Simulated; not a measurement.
# How well the gap of NaScSe2 (I-III-VI2 or I-V-VI2 ordering, started on the rocksalt lattice) (P4/nmm) can be computed, part 2 of 2

Wanted: the gap of NaScSe2 (I-III-VI2 or I-V-VI2 ordering, started on the rocksalt lattice) (P4/nmm) by functionals, hybrids and G0W0, carried to the basis limit, with what remains uncertain.

Density functionals, hybrids, G0W0, plane waves, PAW. Known limits of the many-body steps: not at the basis limit; no spin-orbit coupling; coarse k mesh.

So far. Step 3 (PBE bands): The gap is indirect, with the least direct gap 0.010 eV higher. Step 4 (PBE+SOC): The gap stands −0.10 eV against PBE, and the valence top moves to Γ.

The structure was built from a prototype and need not be the compound's stable phase.

In doubt: masses and optical values from hybrid runs of this build are listed as unsure (step 8), which bears on the screening that GW takes from such a start.

## (5) HSE06

HSE06 mixes in a quarter of exact exchange at short range. Exchange couples all pairs of k points, which makes a full band path dear, so levels are read on the mesh and at chosen points.

This step: DFT, HSE06, plane waves, PAW.

Input file input.yaml:

```yaml
crystal:
  lattice:
    - [4.0127046193, 0.0, 0.0]
    - [0.0, 4.0127046193, 0.0]
    - [0.0, 0.0, 11.6996061728]
  atoms:
    - { symbol: Na, position: [0.5, 0.0, 0.8880275922] }
    - { symbol: Se, position: [0.5, 0.0, 0.1513099222] }
    - { symbol: Na, position: [0.0, 0.5, 0.1119724078] }
    - { symbol: Se, position: [0.0, 0.5, 0.3944215244] }
    - { symbol: Sc, position: [0.5, 0.0, 0.3611485086] }
    - { symbol: Se, position: [0.5, 0.0, 0.6055784756] }
    - { symbol: Sc, position: [0.0, 0.5, 0.6388514914] }
    - { symbol: Se, position: [0.0, 0.5, 0.8486900778] }
kpoints:
  mp_grid: { grid: [4, 4, 2] }
  band_path:
    path:
      - [0.0, 0.0, 0.0]
      - [0.0, 0.5, 0.0]
      - [0.5, 0.5, 0.0]
      - [0.0, 0.0, 0.5]
      - [0.0, 0.5, 0.5]
      - [0.5, 0.5, 0.5]
      - [0.0, 0.4, 0.0]
    npoints: 1
hamiltonian:
  xc: hse06
scf:
  occupations: { method: fixed }
  n_extra_bands: 6
output:
  eigenvalues: true
  write_density: true
  write_potential: true
  elf: true
  volumetric_format: npy
```

Launch:

```
> dft run input.yaml --threads 4 --pin off --max-ram 17510MiB --backend cpu --events-out ev --progress --plain --runs-dir out
```

Numbers of over 12 decimals in the logs are rounded to 6 here.

The log of the run:

```text
[...]
davidson cushion auto → on  (no smearing: the cushion is to keep the highest requested band from converging to the state above it; pin scf.eigensolver.cushion to override)
Crystal: 8 atoms, lattice volume = 188.385 Å³
Basis set: ecut = 420 eV, 3687 PW (Γ)
Bands: 58, of which v1, the nominal top of the filled ones, is band 52 counted from 1 (51 counted from 0)
Symmetry: 16 space group operations
[...]
k-points: 12 of 32
[...]
E sigma→0 (E₀):  -29139.717049 eV
Fermi energy:    6.349006 eV
[...]
--- Band table (eV; the first three rows and the last of 12) ---
  k-point 0: bands = [... 48 lower, 6.0145, 6.0145, 6.3490, 6.3490, 7.2729, 7.8446, 8.7455, 8.9611, ... 2 higher]
  k-point 1: bands = [... 48 lower, 6.1692, 6.1692, 6.1940, 6.1940, 7.2735, 7.8436, 8.7455, 8.9610, ... 2 higher]
  k-point 2: bands = [... 48 lower, 5.2360, 5.8211, 6.1437, 6.3454, 8.5064, 8.7598, 9.2713, 9.2842, ... 2 higher]
  k-point 11: bands = [... 48 lower, 4.5475, 4.5475, 5.0070, 5.0070, 9.1087, 9.1087, 9.4274, 9.4274, ... 2 higher]
[key lines of the parts left out:]
Free energy (F): -29139.717049 eV
```

It took 2.1 min on 4 threads of Arm Neoverse V1, shared host; peak memory 3.5 GiB; 7.6 min of CPU time.

Numbers from this step:

* gap: 0.9115 eV
* valence top at: k = (0.000, 0.400, 0.000)
* conduction bottom at: Γ
* least direct gap: 0.9239 eV

The gap stands +0.71 eV against PBE.

## (6) G0W0, 4×4×2 mesh, 142 empty bands, screening to 48 eV

G0W0 replaces the xc potential by the self-energy, built once from these orbitals. Only a window of levels is corrected, while the sums run over the empty bands that the input names.

This step: G0W0 on PBE, plane waves, PAW.

input.yaml, as its differences from that of step 5:

```diff
@@ -16,22 +16,11 @@
   mp_grid: { grid: [4, 4, 2] }
-  band_path:
-    path:
-      - [0.0, 0.0, 0.0]
-      - [0.0, 0.5, 0.0]
-      - [0.5, 0.5, 0.0]
-      - [0.0, 0.0, 0.5]
-      - [0.0, 0.5, 0.5]
-      - [0.5, 0.5, 0.5]
-      - [0.0, 0.4, 0.0]
-    npoints: 1
 hamiltonian:
-  xc: hse06
+  xc: pbe
 scf:
   occupations: { method: fixed }
-  n_extra_bands: 6
-output:
-  eigenvalues: true
-  write_density: true
-  write_potential: true
-  elf: true
-  volumetric_format: npy
+gw:
+  n_empty_bands: 142
+  ecut_chi: 48
+  qp_bands: [v2, c2]
+  qp_kpoints: band_edges
+  screening: { model: contour_deformation }
```

The log of the run:

```text
[...]
Crystal: 8 atoms, lattice volume = 188.385 Å³
Basis set: ecut = 420 eV, 3687 PW (Γ)
Bands: 63, of which v1, the nominal top of the filled ones, is band 52 counted from 1 (51 counted from 0)
Symmetry: 16 space group operations
[...]
k-points: 12 of 32
[...]
9    54      8.6333    -9.8652    -5.2934   -16.3946  0.6720     9.8372     9.8693  root
    10    51      5.7163   -17.6067     2.6267   -14.6787  0.7006     5.3844     5.4150  root ?
    10    52      5.7163   -17.6067     2.6267   -14.6787  0.7006     5.3844     5.4150  root ?
    10    53      8.4436    -9.1503    -4.7442   -14.9799  0.6868     9.4831     9.5290  root
    10    54      8.4436    -9.1503    -4.7442   -14.9799  0.6868     9.4831     9.5290  root
[key lines of the parts left out:]
SCF converged after 7 iterations
Free energy (F): -29132.128579 eV
Fermi energy:    6.786617 eV
```

Run time: 60 s. Hardware: 4 threads; peak memory 0.91 GiB; 3.7 min of CPU time.

This step gave:

| Property | Result |
| --- | --- |
| bands summed | 194 |
| RPA ε∞ on this mesh (eigenvalues) | 6.432, 9.921, 9.921 |
| plane waves in the screening matrix | 153 |
| G0W0 gap on the mesh | 1.380 eV |
| k of the valence top | 0, 0, 0 |
| k of the conduction bottom | 0, 0, 0 |
| starting gap on the mesh | 0.2104 eV |
| least direct G0W0 gap on the computed points | 1.380 eV |

The gap on the mesh goes from 0.21 eV to 1.38 eV, a correction of +1.17 eV. Between the two edge states, bare exchange in place of the xc potential would open the gap by 8.12 eV, and correlation takes back 6.95 eV.

## (7) G0W0, 4×4×2 mesh, 562 empty bands, screening to 120 eV

Bands and screening cutoff are moved together, since each hides the error of the other.

input.yaml, as its differences from that of step 6:

```diff
@@ -21,4 +21,4 @@
 gw:
-  n_empty_bands: 142
-  ecut_chi: 48
+  n_empty_bands: 562
+  ecut_chi: 120.0
   qp_bands: [v2, c2]
```

The log of the run:

```text
[...]
Crystal: 8 atoms, lattice volume = 188.385 Å³
Basis set: ecut = 420 eV, 3687 PW (Γ)
Bands: 63, of which v1, the nominal top of the filled ones, is band 52 counted from 1 (51 counted from 0)
Symmetry: 16 space group operations
[...]
k-points: 12 of 32
[...]
SCF iter   1: F=—  HF=-29132.133500 eV  |F-HF|=—  |Δ(HF+E_count)|=         —  Δρ=2.62e-3  dr2=3.44e-2  ethr=1.77e-3  ⟨swp⟩=4.3  Hψ=2411  notcnv=0  defer=77
[...]
SCF iter   7: F=-29132.128579 eV  HF=-29132.128579 eV  |F-HF|=2.63e-8  |Δ(HF+E_count)|=   4.38e-7  Δρ=5.69e-6  dr2=7.73e-8  ethr=9.62e-11  ⟨swp⟩=9.2  Hψ=2915  notcnv=0
SCF 1 converged in 7 iterations: F = -29132.128579 eV  dr2 = 7.73e-8
[...]
G₀W₀ screening: q 1/12
[... further progress lines ...]
SCF converged after 7 iterations
Free energy (F): -29132.128579 eV
[...]
Internal energy: -29132.128579 eV  (E = F + TS)
E sigma→0 (E₀):  -29132.128579 eV
Fermi energy:    6.786617 eV
[...]
--- Band table (eV; the first three rows and the last of 12) ---
  k-point 0: bands = [... 48 lower, 6.4826, 6.4826, 6.7866, 6.7866, 6.9970, 7.4625, 8.3588, 8.5269, ... 7 higher]
  k-point 1: bands = [... 48 lower, 6.6300, 6.6300, 6.6393, 6.6393, 6.9975, 7.4618, 8.3589, 8.5269, ... 7 higher]
  k-point 2: bands = [... 48 lower, 5.7791, 6.3832, 6.5979, 6.7806, 8.0875, 8.2758, 8.8234, 8.8483, ... 7 higher]
  k-point 11: bands = [... 48 lower, 5.1801, 5.1801, 5.6606, 5.6606, 8.7201, 8.7201, 8.9082, 8.9082, ... 7 higher]
[...]
0    51      6.7866   -16.9835     1.4219   -14.8876  0.6930     6.1765     6.1126  root
     0    52      6.7866   -16.9835     1.4219   -14.8876  0.6930     6.1765     6.1126  root
     0    53      6.9970    -7.8847    -5.3098   -13.9040  0.6948     7.6432     7.7065  root
     0    54      7.4625    -8.3173    -5.8510   -14.9818  0.6800     8.2206     8.2761  root
     1    51      6.6393   -16.7357     1.4839   -14.5708  0.6891     6.0205     5.9583  root
     1    52      6.6393   -16.7357     1.4839   -14.5708  0.6891     6.0205     5.9583  root
     1    53      6.9975    -7.8856    -5.3113   -13.9066  0.6948     7.6439     7.7072  root
     1    54      7.4618    -8.3151    -5.8484   -14.9765  0.6801     8.2193     8.2749  root
     2    51      6.5979   -16.7573     1.6031   -14.4508  0.6877     5.9551     5.8945  root
     2    52      6.7806   -16.9025     1.4844   -14.7315  0.6907     6.1565     6.0940  root
     2    53      8.0875    -8.9388    -6.0324   -15.7665  0.6681     8.8315     8.8829  root
     2    54      8.2758    -9.0363    -6.4025   -16.3032  0.6589     9.0948     9.1401  root
     3    51      6.6587   -16.8597     1.6193   -14.5303  0.6886     6.0096     5.9486  root
     3    52      6.7147   -16.7739     1.4544   -14.6426  0.6894     6.1008     6.0378  root
     3    53      8.0811    -8.9398    -6.0496   -15.7919  0.6679     8.8326     8.8836  root
     3    54      8.2793    -9.0191    -6.4083   -16.2890  0.6587     9.0956     9.1408  root
     4    51      6.7738   -16.8666     1.5246   -14.6466  0.6900     6.1402     6.0784  root
     4    52      6.7738   -16.8666     1.5246   -14.6466  0.6900     6.1402     6.0784  root
     4    53      9.1039   -10.1909    -7.0967   -18.2269  0.6277    10.0160    10.0432  root
     4    54      9.1039   -10.1909    -7.0967   -18.2269  0.6277    10.0160    10.0432  root
     5    51      6.7741   -16.8675     1.5250   -14.6470  0.6900     6.1404     6.0786  root
     5    52      6.7741   -16.8675     1.5250   -14.6470  0.6900     6.1404     6.0786  root
     5    53      8.9876   -10.1551    -6.3907   -17.4580  0.6460     9.8609     9.8998  root
     5    54      8.9876   -10.1551    -6.3907   -17.4580  0.6460     9.8609     9.8998  root
[...]
9    51      5.9604   -16.9500     2.0081   -14.1659  0.6887     5.2388     5.1845  root
     9    52      5.9604   -16.9500     2.0081   -14.1659  0.6887     5.2388     5.1845  root
     9    53      8.6333    -9.8652    -5.6928   -16.3946  0.6654     9.4186     9.4699  root
     9    54      8.6333    -9.8652    -5.6928   -16.3946  0.6654     9.4186     9.4699  root
    10    51      5.7163   -17.6067     2.1135   -14.6787  0.6947     4.9576     4.9017  root
    10    52      5.7163   -17.6067     2.1135   -14.6787  0.6947     4.9576     4.9017  root
    10    53      8.4436    -9.1503    -5.1069   -14.9799  0.6807     9.1061     9.1662  root
    10    54      8.4436    -9.1503    -5.1069   -14.9799  0.6807     9.1061     9.1662  root
```

Wall time 15 min (4 threads); peak memory 3 GiB; 56 min of CPU time.

Numbers from this step:

```
bands summed                                 : 614
RPA ε∞ on this mesh (eigenvalues)            : 6.327, 9.820, 9.820
plane waves in the screening matrix          : 553
q-points in the mesh                         : 32
G0W0 gap on the mesh                         : 1.594 eV
k of the valence top                         : 0, 0, 0
k of the conduction bottom                   : 0, 0, 0
starting gap on the mesh                     : 0.2104 eV
Z at the valence top                         : 0.6930
Z at the conduction bottom                   : 0.6948
least direct G0W0 gap on the computed points : 1.594 eV
```

Against the run with 4×4×2 mesh, 142 empty bands, screening to 48 eV, the gap moves by +0.21 eV.

Limits: finite bands, cutoff and mesh; no spin-orbit coupling; coarse k mesh. v1 is the top filled band, c1 the lowest empty one. Levels before and after the correction, in eV, zero at the valence-band top of each column:

```tsv
	conduction bottom	valence top
Kohn-Sham	0.21	0.00
G0W0	1.59	0.00
```

```tsv
	level	occupation	energy (eV)
Kohn-Sham	Γ v2-v1	2	0.000
Kohn-Sham	Γ c1	0	0.210
Kohn-Sham	Γ c2	0	0.676
G0W0	Γ v2-v1	2	0.000
G0W0	Γ c1	0	1.594
G0W0	Γ c2	0	2.163
```

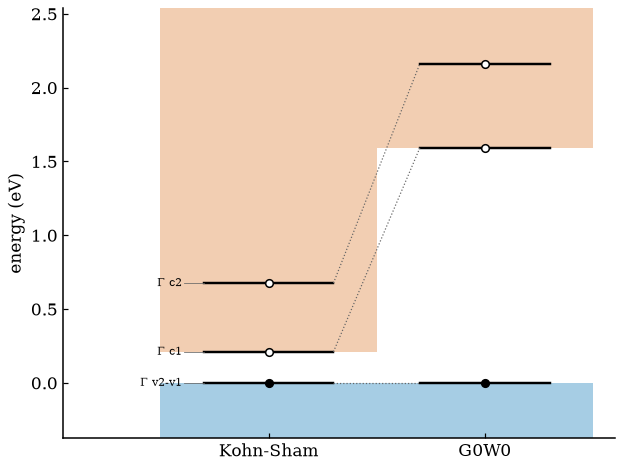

Levels before and after the correction. Shaded: valence and conduction bands. Filled marks are occupied levels, open marks empty ones.

How the two edges are built up, in eV (the quasiparticle level is the starting level plus Σx plus Σc less Vxc):

```tsv
run	edge	start	Σx	Σc	Vxc	Z	QP
194 bands	valence top	6.79	-16.98	1.94	-14.89	0.70	6.63
194 bands	conduction bottom	7.00	-7.88	-5.01	-13.90	0.70	8.01
614 bands	valence top	6.79	-16.98	1.42	-14.89	0.69	6.11
614 bands	conduction bottom	7.00	-7.88	-5.31	-13.90	0.69	7.71
```

## (8) G0W0@HSE06, 4×4×2 mesh, 261 empty bands, screening to 72 eV

One-shot GW remembers its start. Another functional's orbitals and levels show by how much. Bands and cutoff are not those of the step before, so part of the change comes from them.

This step: G0W0 on HSE06, plane waves, PAW.

input.yaml, as its differences from that of step 7:

```diff
@@ -17,3 +17,3 @@
 hamiltonian:
-  xc: pbe
+  xc: hse06
 scf:
@@ -21,4 +21,4 @@
 gw:
-  n_empty_bands: 562
-  ecut_chi: 120.0
+  n_empty_bands: 261
+  ecut_chi: 72
   qp_bands: [v2, c2]
```

The log of the run:

```text
[...]
Crystal: 8 atoms, lattice volume = 188.385 Å³
Basis set: ecut = 420 eV, 3687 PW (Γ)
Bands: 63, of which v1, the nominal top of the filled ones, is band 52 counted from 1 (51 counted from 0)
Symmetry: 16 space group operations
[...]
k-points: 12 of 32
[...]
SCF iter   1: F=—  HF=-29132.131616 eV  |F-HF|=—  |Δ(HF+E_count)|=         —  Δρ=2.69e-3  dr2=3.43e-2  ethr=1.77e-3  ⟨swp⟩=6.2  Hψ=2883  notcnv=0
[...]
1    53      7.2735    -7.3107    -4.6445   -12.4132  0.7724     7.7353     7.7315  root
     1    54      7.8435    -7.7452    -5.0782   -13.3396  0.7586     8.3654     8.3597  root
[...]
10    51      5.0565   -17.6310     2.0994   -15.3305  0.7716     4.8546     4.8554  root
    10    52      5.0565   -17.6310     2.0994   -15.3305  0.7716     4.8546     4.8554  root
    10    53      8.7963    -8.5103    -4.4536   -13.5138  0.7625     9.3525     9.3463  root
    10    54      8.7963    -8.5103    -4.4536   -13.5138  0.7625     9.3525     9.3463  root
[key lines of the parts left out:]
Free energy (F): -29139.717049 eV
Fermi energy:    6.349004 eV
```

Run time: 7.6 min. Hardware: 4 threads; peak memory 4.7 GiB; 26 min of CPU time.

This step gave:

| Quantity | Value |
| --- | --- |
| bands summed | 313 |
| RPA ε∞ on this mesh (eigenvalues) | 5.037, 5.528, 5.528 |
| plane waves in the screening matrix | 245 |
| G0W0 gap on the mesh | 1.549 eV |
| k of the valence top | 0, 0, 0 |
| k of the conduction bottom | 0, 0, 0 |
| starting gap on the mesh | 0.9239 eV |
| least direct G0W0 gap on the computed points | 1.549 eV |

Against the run with 4×4×2 mesh, 562 empty bands, screening to 120 eV on PBE, the gap moves by −0.04 eV, while the start moved by +0.71 eV.

## (9) The ladder

Times are wall times on 4 threads of Arm Neoverse V1, shared host. The host was busy with other work, so they are no guide to cost. G0W0 rows are gaps on the mesh, lowered by the amount that the mesh misses the start's edges, a rough step that assumes the same correction there.

```tsv
level	gap (eV)	least direct gap (eV)	time
PBE	0.20	0.21	10 s
PBE+SOC	0.10	0.10	54 s
HSE06	0.91	0.92	2.1 min
G0W0@PBE (142 empty bands)	1.37	-	60 s
G0W0@PBE (562 empty bands)	1.58	-	15 min
G0W0@HSE06 (261 empty bands)	1.54	-	7.6 min
```

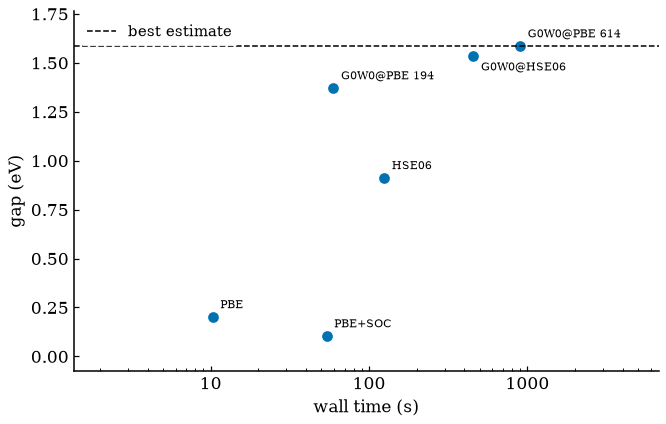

Result against wall time.

## (10) Adding up the best estimate

```tsv
term	eV	running total (eV)
G0W0 on the mesh, top rung	1.594	1.594
to the limit, by a line in one over the bands through the two top rungs	+0.099	1.693
band edges off the mesh	−0.009	1.684
spin-orbit change, from PBE	−0.098	1.586
```

## (11) Summary of results

| Quantity | Value |
| --- | --- |
| PBE gap | 0.20 eV, indirect (only 10 meV under the direct gap) |
| HSE06 | 0.91 eV |
| G0W0, top rung on the mesh | 1.59 eV |
| best estimate, G0W0@PBE with spin-orbit change | 1.59 eV |
| GW settings of the top rung | 4×4×2 mesh, 562 empty bands, screening to 120 eV |
| known limits | one-shot GW, static lattice; one k mesh, untested; coarse k mesh |

What this shows: The best estimate for G0W0@PBE is 1.59 eV, direct by PBE+SOC, against 0.10 eV at the start (both with spin-orbit coupling). The limit rests on the two highest rungs, unchecked by another pair. Among the functionals HSE06 comes nearest: −0.77 eV from the estimate without its spin-orbit term (1.68 eV). The coupling also moves a band edge to another k point, so its change of the gap does not carry over to G0W0 exactly. All runs took 27 min, 86 % of it in G0W0. The 4×4×2 mesh is coarse for this cell (its supercell is 16 Å along the shortest edge). The RPA ε∞ on it, from the PBE start, is 6.33 and 9.82; such meshes misread the long-range screening, most where the gap is narrow.

[Paths, hosts, dates, memory and timing lines, banners, echoed tables and standing remarks are left out of the program output.]

[Logs are printed without paths, hosts, clocks, repeated set-up lines and the standing remarks that a program may print on its own settings, such as how far it seeks lower states.]

[Runs of the session that timed out or met a known fault of the program may be left out.]

[Cells called generated may have been cut or substituted from an entry of the Crystallography Open Database or the Materials Project.]

[Hosts, paths, dates, database ids (printed as entryN), source tags and the programs' standing remarks are cut or masked in the printed files.]
